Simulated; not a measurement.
Geometry relaxation of Zn2Si3N (part 1 of 2)

The run: geometry relaxation of Zn2Si3N (P6/mmm, 6 atoms in the cell). Method and program: DFT PBE, scalar-relativistic, plane waves, PAW.

The structure was made by a generator, so it may or may not be a known phase. The run did not end well.

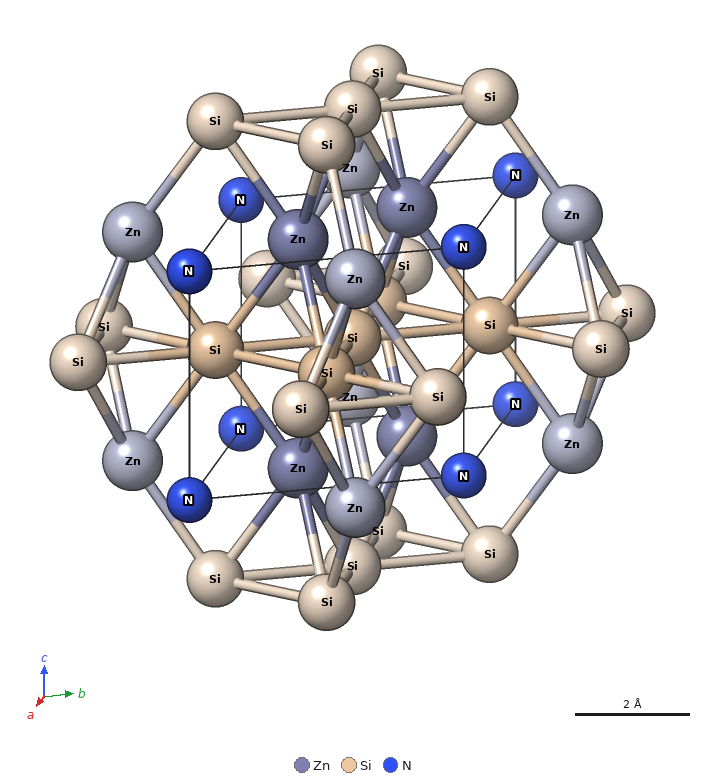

The structure as given in the input (ball-and-stick view of the cell of the calculation, set on other vectors, seen slightly off an axis; neighbours outside the cell are drawn fainter).

Input file
```yaml
crystal:
  lattice:
    - [0.0, 0.0, 4.1572974411]
    - [5.1315898062, 2.8e-09, 0.0]
    - [-2.5657949055, 4.4440871326, 0.0]
  atoms:
    - { symbol: Zn, position: [0.0, 0.3333333333, 0.6666666667] }
    - { symbol: Zn, position: [0.0, 0.6666666667, 0.3333333333] }
    - { symbol: Si, position: [0.5, 0.5, 0.0] }
    - { symbol: Si, position: [0.5, 0.5, 0.5] }
    - { symbol: Si, position: [0.5, 0.0, 0.5] }
    - { symbol: "N", position: [0.0, 0.0, 0.0], spin: 1.0 }
basis:
  ecutwfc: 420
kpoints:
  mp_grid: { grid: [4, 6, 6] }
hamiltonian:
  xc: pbe
scf:
  occupations: { method: gaussian, width: 0.1 }
  lower_state_search: "off"
output:
  forces: true
  stress: true
  eigenvalues: true
  populations: true
magnetization:
  spin_polarized: true
relax:
  adjacent_minimum: "off"
  f_tol: 0.04
  max_steps: 70
  cell: { stress_tol: 0.4 }
```

Machine: 1 thread of AMD EPYC 7571, 12 GiB of memory available, shared host.

Run as:
```bash
dft run input.yaml --threads 1 --pin off --max-ram 2560MiB --backend cpu --events-out ev --progress --plain --runs-dir out
```

Output
```
Engine: dft, x86_64-unknown-linux-gnu
Pseudopotentials: kind: paw
Pseudopotential: Zn, paw, valence charge 12, recommended cutoff 420 eV (normal), Zn.paw
Pseudopotential: Si, paw, valence charge 4, recommended cutoff 420 eV (normal), Si.paw
Pseudopotential: N, paw, valence charge 5, recommended cutoff 420 eV (normal), N.paw
Functional definition: PBE
  parameter kappa = 0.804
  parameter beta = 0.06672455060314922
  exchange = pbe_x(kappa = kappa, mu = beta*pi^2/3)
  correlation = pbe_c(beta = beta)
Crystal: 6 atoms, lattice volume = 94.808 Å³
Basis set: ecut = 420 eV, 1843 PW (Γ), exchange–correlation on 60×72×72 points (8 copies of the dense FFT grid, shifted against one another)
Bands: 27, of which v1, the nominal top of the filled ones, is band 21 counted from 1 (20 counted from 0)
Symmetry: 24 space group operations
Space group: P6/mmm (ITA 191), of the structure as read, at distance tolerance 4.6e-5 Å
Magnetic group: BNS 191.233 (UNI 1463), of the structure as read, at distance tolerance 4.6e-5 Å
k-points: 21 of 144
Non-local potential: Zn, projectors of the file, l = 0: 2, l = 1: 2, l = 2: 3, l = 3: 1
Non-local potential: Si, projectors of the file, l = 0: 2, l = 1: 2, l = 2: 2
Non-local potential: N, projectors of the file, l = 0: 2, l = 1: 2, l = 2: 1
PAW form: soft (Blöchl's): semilocal exchange-correlation on the pseudo side does not see the compensation charge
PAW one-centre angular grid: Zn, 590 points (default); XC on 64 Gauss nodes
PAW one-centre angular grid: Si, 110 points (default); XC on 64 Gauss nodes
PAW one-centre angular grid: N, 110 points (default); XC on 64 Gauss nodes
Starting moments: Σ|m| = 1 μB on 1 of 6 sites
Initial wavefunctions: pseudopotential atomic-orbital guess
Functional: x = pbe(κ = 0.804, μ = 0.2195149727645171), c = pbe(β = 0.06672455060314922)
SCF iter   1: F=—  HF=-8924.154216 eV  |F-HF|=—  |Δ(HF+E_count)|=         —  Δρ=4.70e-2 (↑4.13e-2 ↓4.70e-2)  dr2=1.54e1  dr2_m=1.32e-2  M=1.265 μB ∫|m|=1.315 μB  β_m=1.00  ethr=3.10e-3  ⟨swp⟩=7.0  Hψ=5890  notcnv=0
preconditioner: auto → Kerker (q_TF=auto, 2.373 Å⁻¹)  [metal: Δε(μ)=0.038 eV  Ē_g=8.870 eV  σ=0.100 eV  W_gap=0.21  n_scr=20 (ndim 8)  ℏωp=24.4 eV  f_vac=0.000  D(μ)=3.86/eV (n_scr^D=26)]
spin=Collinear: Kerker preconditioning applied to the charge; magnetization (m = ρ↑ − ρ↓) channel mixes plain (no charge-response kernel on spin).
SCF iter   2: F=—  HF=-8922.772802 eV  |F-HF|=—  |Δ(HF+E_count)|=    1.38e0  Δρ=2.39e-2 (↑2.39e-2 ↓1.39e-2)  dr2=8.33e-1  dr2_m=1.90e-1  M=1.662 μB ∫|m|=1.737 μB  β_m=1.00  ethr=3.10e-3  ⟨swp⟩=2.8  Hψ=2648  notcnv=0  defer=31
SCF iter   3: F=—  HF=-8922.778030 eV  |F-HF|=—  |Δ(HF+E_count)|=   5.23e-3  Δρ=1.35e-2 (↑1.35e-2 ↓1.32e-2)  dr2=6.31e-1  dr2_m=7.97e-2  M=1.943 μB ∫|m|=2.046 μB  β_m=1.00  ethr=2.03e-3  ⟨swp⟩=1.9  Hψ=1873  notcnv=0  defer=38
SCF iter   4: F=—  HF=-8922.637454 eV  |F-HF|=—  |Δ(HF+E_count)|=   1.41e-1  Δρ=3.74e-3 (↑3.74e-3 ↓1.98e-3)  dr2=2.13e-2  dr2_m=3.24e-3  M=1.919 μB ∫|m|=2.060 μB  β_m=1.00  ethr=1.54e-3  ⟨swp⟩=2.6  Hψ=2266  notcnv=0  defer=48
SCF iter   5: F=—  HF=-8922.664608 eV  |F-HF|=—  |Δ(HF+E_count)|=   2.72e-2  Δρ=2.25e-3 (↑2.25e-3 ↓2.09e-3)  dr2=1.15e-2  dr2_m=2.28e-3  M=1.958 μB ∫|m|=2.106 μB  β_m=1.00  ethr=5.18e-5  ⟨swp⟩=2.5  Hψ=2247  notcnv=0  defer=49
SCF iter   6: F=—  HF=-8922.682891 eV  |F-HF|=—  |Δ(HF+E_count)|=   1.83e-2  Δρ=1.33e-3 (↑6.53e-4 ↓1.33e-3)  dr2=4.25e-3  dr2_m=4.58e-4  M=1.982 μB ∫|m|=2.135 μB  β_m=1.00  ethr=2.80e-5  ⟨swp⟩=2.0  Hψ=1967  notcnv=0  defer=50
SCF iter   7: F=—  HF=-8922.693696 eV  |F-HF|=—  |Δ(HF+E_count)|=   1.08e-2  Δρ=1.10e-3 (↑7.21e-4 ↓1.10e-3)  dr2=3.79e-3  dr2_m=2.64e-4  M=2.000 μB ∫|m|=2.155 μB  β_m=0.30  ethr=1.04e-5  ⟨swp⟩=2.3  Hψ=1556  notcnv=0  defer=50
Mixer restart at iter 7: flushing history
spin-set hold released at iteration 7 (site moments contracting): the magnetisation degrees of freedom join the quasi-Newton model from the next iteration; the mixer history was flushed
SCF iter   8: F=—  HF=-8922.699316 eV  |F-HF|=—  |Δ(HF+E_count)|=   5.62e-3  Δρ=7.55e-4 (↑7.55e-4 ↓7.35e-4)  dr2=1.56e-3  dr2_m=2.32e-4  M=2.000 μB ∫|m|=2.157 μB  β_m=0.65  ethr=9.25e-6  ⟨swp⟩=1.9  Hψ=1163  notcnv=0  defer=50
SCF iter   9: F=—  HF=-8922.705666 eV  |F-HF|=—  |Δ(HF+E_count)|=   6.35e-3  Δρ=8.82e-4 (↑2.58e-4 ↓8.82e-4)  dr2=2.43e-3  dr2_m=1.33e-4  M=2.019 μB ∫|m|=2.178 μB  β_m=0.58  ethr=3.80e-6  ⟨swp⟩=2.0  Hψ=1989  notcnv=0  defer=50
SCF iter  10: F=—  HF=-8922.705478 eV  |F-HF|=—  |Δ(HF+E_count)|=   1.88e-4  Δρ=3.11e-4 (↑2.63e-4 ↓3.11e-4)  dr2=2.81e-4  dr2_m=4.54e-5  M=2.015 μB ∫|m|=2.176 μB  β_m=0.79  ethr=3.80e-6  ⟨swp⟩=1.8  Hψ=1186  notcnv=0  defer=50
SCF iter  11: F=—  HF=-8922.705492 eV  |F-HF|=—  |Δ(HF+E_count)|=   1.35e-5  Δρ=7.53e-5 (↑7.28e-5 ↓7.53e-5)  dr2=1.89e-5  dr2_m=7.32e-7  M=2.016 μB ∫|m|=2.178 μB  β_m=0.80  ethr=6.86e-7  ⟨swp⟩=2.5  Hψ=1957  notcnv=0  defer=50
SCF iter  12: F=—  HF=-8922.705493 eV  |F-HF|=—  |Δ(HF+E_count)|=   9.19e-7  Δρ=6.58e-5 (↑5.63e-5 ↓6.58e-5)  dr2=8.54e-6  dr2_m=5.63e-7  M=2.015 μB ∫|m|=2.178 μB  β_m=0.66  ethr=4.60e-8  ⟨swp⟩=2.0  Hψ=1883  notcnv=0  defer=51
SCF iter  13: F=—  HF=-8922.705489 eV  |F-HF|=—  |Δ(HF+E_count)|=   3.69e-6  Δρ=3.32e-5 (↑3.19e-5 ↓3.32e-5)  dr2=2.85e-6  dr2_m=4.02e-7  M=2.015 μB ∫|m|=2.178 μB  β_m=0.83  ethr=2.08e-8  ⟨swp⟩=2.0  Hψ=1822  notcnv=0  defer=51
SCF iter  14: F=—  HF=-8922.705490 eV  |F-HF|=—  |Δ(HF+E_count)|=   8.54e-7  Δρ=6.44e-6 (↑6.42e-6 ↓6.44e-6)  dr2=2.13e-7  dr2_m=1.54e-8  M=2.015 μB ∫|m|=2.177 μB  β_m=0.92  ethr=6.96e-9  ⟨swp⟩=2.1  Hψ=1948  notcnv=0  defer=51
SCF iter  15: F=-8922.705490 eV  HF=-8922.705490 eV  |F-HF|=2.21e-8  |Δ(HF+E_count)|=   1.24e-7  Δρ=3.74e-6 (↑2.41e-6 ↓3.74e-6)  dr2=6.19e-8  dr2_m=1.20e-9  M=2.015 μB ∫|m|=2.177 μB  ethr=2.44e-10  ⟨swp⟩=8.7  Hψ=4680  notcnv=0
SCF 1 converged in 15 iterations: F = -8922.705490 eV  dr2 = 6.19e-8
  greatest PAW one-centre occupation: 0.984 electrons in one spin orbital (limit 2), on the Zn atom at site 1 (counted from 0), in its partial waves of l = 2
relax step   1: F+E_penalty+E_count = -8922.70548987 eV  Δ(F+E_penalty+E_count) = +0.000e0 eV  max|allowed force component| = 3.547e-17 eV/Å  Δτ_max = 0.0000 Å  P = +2.286 GPa  Ω = 94.808 Å³  (15 SCF iters, dr2 threshold 1.00e-7 eV, accepted)
Crystal: 6 atoms, lattice volume = 95.439 Å³
Basis set: ecut = 420 eV, 1905 PW (Γ), exchange–correlation on 60×72×72 points (8 copies of the dense FFT grid, shifted against one another)
Initial density: handed on by an earlier stage of this run
Starting moments: Σ|m| = 1 μB on 1 of 6 sites; this step starts from the density that it was given
Initial wavefunctions: those handed on with the density
iter 1 solved again at ethr=5.09e-5 eV; its pass at ethr=3.10e-3 eV (dr2=2.09e-2 eV) is discarded
SCF iter   1: F=—  HF=-8922.860312 eV  |F-HF|=—  |Δ(HF+E_count)|=         —  Δρ=3.49e-3 (↑2.51e-3 ↓3.49e-3)  dr2=2.18e-2  dr2_m=3.85e-3  M=1.883 μB ∫|m|=2.088 μB  β_m=0.30  ethr=5.09e-5  ⟨swp⟩=1.5  Hψ=7121  notcnv=0
preconditioner: auto → Resta (q_TF=auto, 2.370 Å⁻¹)  ε∞=8.5  [insulator: Δε(μ)=0.108 eV  Ē_g=8.912 eV  σ=0.100 eV  W_gap=0.54  n_scr=20 (ndim 8)  ℏωp=24.3 eV  f_vac=0.000  D(μ)=1.59/eV (n_scr^D=8)  ε∞_Penn≈8.5]
spin=Collinear: Resta preconditioning applied to the charge; magnetization (m = ρ↑ − ρ↓) channel mixes plain (no charge-response kernel on spin).
SCF iter   2: F=—  HF=-8922.858727 eV  |F-HF|=—  |Δ(HF+E_count)|=   1.58e-3  Δρ=2.30e-3 (↑2.03e-3 ↓2.30e-3)  dr2=9.88e-3  dr2_m=2.33e-3  M=1.880 μB ∫|m|=2.084 μB  β_m=0.60  ethr=5.09e-5  ⟨swp⟩=1.0  Hψ=1135  notcnv=0
preconditioner: auto → Kerker (q_TF=auto, 2.370 Å⁻¹)  [metal: Δε(μ)=0.091 eV  Ē_g=8.901 eV  σ=0.100 eV  W_gap=0.47  n_scr=20 (ndim 8)  ℏωp=24.3 eV  f_vac=0.000  D(μ)=1.59/eV (n_scr^D=8)]
spin=Collinear: Kerker preconditioning applied to the charge; magnetization (m = ρ↑ − ρ↓) channel mixes plain (no charge-response kernel on spin).
SCF iter   3: F=—  HF=-8922.858489 eV  |F-HF|=—  |Δ(HF+E_count)|=   2.38e-4  Δρ=1.29e-3 (↑6.79e-4 ↓1.29e-3)  dr2=3.22e-3  dr2_m=4.72e-4  M=1.855 μB ∫|m|=2.056 μB  β_m=0.56  ethr=2.41e-5  ⟨swp⟩=2.5  Hψ=1742  notcnv=0
SCF iter   4: F=—  HF=-8922.858122 eV  |F-HF|=—  |Δ(HF+E_count)|=   3.67e-4  Δρ=3.29e-4 (↑3.29e-4 ↓2.94e-4)  dr2=2.28e-4  dr2_m=5.18e-5  M=1.852 μB ∫|m|=2.049 μB  β_m=0.78  ethr=7.85e-6  ⟨swp⟩=2.1  Hψ=1779  notcnv=0
SCF iter   5: F=—  HF=-8922.858145 eV  |F-HF|=—  |Δ(HF+E_count)|=   2.25e-5  Δρ=1.92e-4 (↑1.79e-4 ↓1.92e-4)  dr2=6.76e-5  dr2_m=2.91e-7  M=1.853 μB ∫|m|=2.046 μB  β_m=0.61  ethr=5.57e-7  ⟨swp⟩=2.0  Hψ=1948  notcnv=0
SCF iter   6: F=—  HF=-8922.858117 eV  |F-HF|=—  |Δ(HF+E_count)|=   2.74e-5  Δρ=5.20e-5 (↑5.20e-5 ↓4.32e-5)  dr2=1.46e-5  dr2_m=3.41e-7  M=1.852 μB ∫|m|=2.045 μB  β_m=0.72  ethr=1.65e-7  ⟨swp⟩=2.0  Hψ=1868  notcnv=0
SCF iter   7: F=—  HF=-8922.858118 eV  |F-HF|=—  |Δ(HF+E_count)|=   6.76e-7  Δρ=3.23e-5 (↑2.60e-5 ↓3.23e-5)  dr2=1.92e-6  dr2_m=2.29e-7  M=1.853 μB ∫|m|=2.046 μB  β_m=0.86  ethr=3.57e-8  ⟨swp⟩=2.1  Hψ=1855  notcnv=0
SCF iter   8: F=-8922.858119 eV  HF=-8922.858119 eV  |F-HF|=5.66e-8  |Δ(HF+E_count)|=   1.04e-6  Δρ=5.25e-6 (↑5.25e-6 ↓4.61e-6)  dr2=8.87e-8  dr2_m=9.51e-9  M=1.853 μB ∫|m|=2.046 μB  ethr=1.46e-9  ⟨swp⟩=5.8  Hψ=5054  notcnv=0
SCF 2 converged in 8 iterations: F = -8922.858119 eV  dr2 = 8.87e-8
relax step   2: F+E_penalty+E_count = -8922.85811910 eV  Δ(F+E_penalty+E_count) = -1.526e-1 eV  max|allowed force component| = 6.476e-17 eV/Å  Δτ_max = 0.0000 Å  P = +0.847 GPa  Ω = 95.439 Å³  energy of the carried Pulay correction = -5.775e-4 eV  (8 SCF iters, dr2 threshold 6.00e-7 eV, accepted)
Crystal: 6 atoms, lattice volume = 93.571 Å³
Basis set: ecut = 420 eV, 1797 PW (Γ), exchange–correlation on 60×72×72 points (8 copies of the dense FFT grid, shifted against one another)
iter 1 solved again at ethr=9.41e-5 eV; its pass at ethr=3.10e-3 eV (dr2=3.86e-2 eV) is discarded
SCF iter   1: F=—  HF=-8922.936747 eV  |F-HF|=—  |Δ(HF+E_count)|=         —  Δρ=5.02e-3 (↑4.19e-3 ↓5.02e-3)  dr2=4.11e-2  dr2_m=1.12e-2  M=1.679 μB ∫|m|=1.900 μB  β_m=0.30  ethr=9.41e-5  ⟨swp⟩=1.6  Hψ=7690  notcnv=0
preconditioner: auto → Kerker (q_TF=auto, 2.378 Å⁻¹)  [metal: Δε(μ)=0.046 eV  Ē_g=8.929 eV  σ=0.100 eV  W_gap=0.25  n_scr=20 (ndim 8)  ℏωp=24.6 eV  f_vac=0.000  D(μ)=1.87/eV (n_scr^D=8)]
spin=Collinear: Kerker preconditioning applied to the charge; magnetization (m = ρ↑ − ρ↓) channel mixes plain (no charge-response kernel on spin).
SCF iter   2: F=—  HF=-8922.935412 eV  |F-HF|=—  |Δ(HF+E_count)|=   1.33e-3  Δρ=3.95e-3 (↑3.46e-3 ↓3.95e-3)  dr2=2.49e-2  dr2_m=7.82e-3  M=1.667 μB ∫|m|=1.885 μB  β_m=0.59  ethr=9.41e-5  ⟨swp⟩=1.0  Hψ=1134  notcnv=0
SCF iter   3: F=—  HF=-8922.936569 eV  |F-HF|=—  |Δ(HF+E_count)|=   1.16e-3  Δρ=1.31e-3 (↑1.15e-3 ↓1.31e-3)  dr2=2.16e-3  dr2_m=8.90e-4  M=1.624 μB ∫|m|=1.823 μB  β_m=0.58  ethr=6.07e-5  ⟨swp⟩=2.0  Hψ=1689  notcnv=0
SCF iter   4: F=—  HF=-8922.936449 eV  |F-HF|=—  |Δ(HF+E_count)|=   1.20e-4  Δρ=7.78e-4 (↑7.78e-4 ↓5.87e-4)  dr2=7.95e-4  dr2_m=2.62e-4  M=1.616 μB ∫|m|=1.810 μB  β_m=0.79  ethr=5.26e-6  ⟨swp⟩=2.4  Hψ=2277  notcnv=0  defer=1
SCF iter   5: F=—  HF=-8922.936491 eV  |F-HF|=—  |Δ(HF+E_count)|=   4.27e-5  Δρ=2.99e-4 (↑2.99e-4 ↓1.93e-4)  dr2=1.39e-4  dr2_m=1.03e-5  M=1.610 μB ∫|m|=1.798 μB  β_m=0.72  ethr=1.94e-6  ⟨swp⟩=2.0  Hψ=1975  notcnv=0  defer=1
SCF iter   6: F=—  HF=-8922.936493 eV  |F-HF|=—  |Δ(HF+E_count)|=   1.84e-6  Δρ=1.75e-4 (↑1.35e-4 ↓1.75e-4)  dr2=1.57e-4  dr2_m=1.36e-6  M=1.608 μB ∫|m|=1.795 μB  β_m=0.62  ethr=3.39e-7  ⟨swp⟩=2.0  Hψ=2002  notcnv=0  defer=1
SCF iter   7: F=—  HF=-8922.936479 eV  |F-HF|=—  |Δ(HF+E_count)|=   1.40e-5  Δρ=5.40e-5 (↑4.76e-5 ↓5.40e-5)  dr2=1.02e-5  dr2_m=4.50e-7  M=1.608 μB ∫|m|=1.794 μB  β_m=0.81  ethr=3.39e-7  ⟨swp⟩=1.6  Hψ=1191  notcnv=0  defer=1
iter 8 did not close the SCF: its close was put off for a magnetic moment that had not settled (scf_convergence_deferred on its scf_iter line)
SCF iter   8: F=-8922.936482 eV  HF=-8922.936482 eV  |F-HF|=2.30e-7  |Δ(HF+E_count)|=   2.87e-6  Δρ=1.33e-5 (↑1.10e-5 ↓1.33e-5)  dr2=5.44e-7  dr2_m=5.87e-8  M=1.608 μB ∫|m|=1.794 μB  β_m=0.90  ethr=1.46e-9  ⟨swp⟩=6.6  Hψ=6478  notcnv=0
iter 9 did not close the SCF: its close was put off until two iterations running show no level that it waits for move by more than its bar (scf_convergence_deferred on its scf_iter line)
SCF iter   9: F=-8922.936482 eV  HF=-8922.936482 eV  |F-HF|=1.86e-8  |Δ(HF+E_count)|=   4.39e-7  Δρ=4.36e-6 (↑4.36e-6 ↓2.53e-6)  dr2=6.21e-8  dr2_m=2.84e-9  M=1.608 μB ∫|m|=1.795 μB  β_m=0.95  ethr=1.33e-9  ⟨swp⟩=2.7  Hψ=4263  notcnv=0
SCF iter  10: F=-8922.936482 eV  HF=-8922.936482 eV  |F-HF|=2.55e-11  |Δ(HF+E_count)|=   1.41e-8  Δρ=1.04e-6 (↑9.25e-7 ↓1.04e-6)  dr2=4.38e-9  dr2_m=1.01e-10  M=1.608 μB ∫|m|=1.795 μB  ethr=1.51e-10  ⟨swp⟩=1.7  Hψ=3451  notcnv=0
SCF 3 converged in 10 iterations: F = -8922.936482 eV  dr2 = 4.38e-9
```

The PBE cell relaxation behind this (6 atoms in its input) was stopped at its time limit after 2.2 min of wall time on one thread of AMD EPYC 7571. The machine was shared with other jobs. The program was a development build.
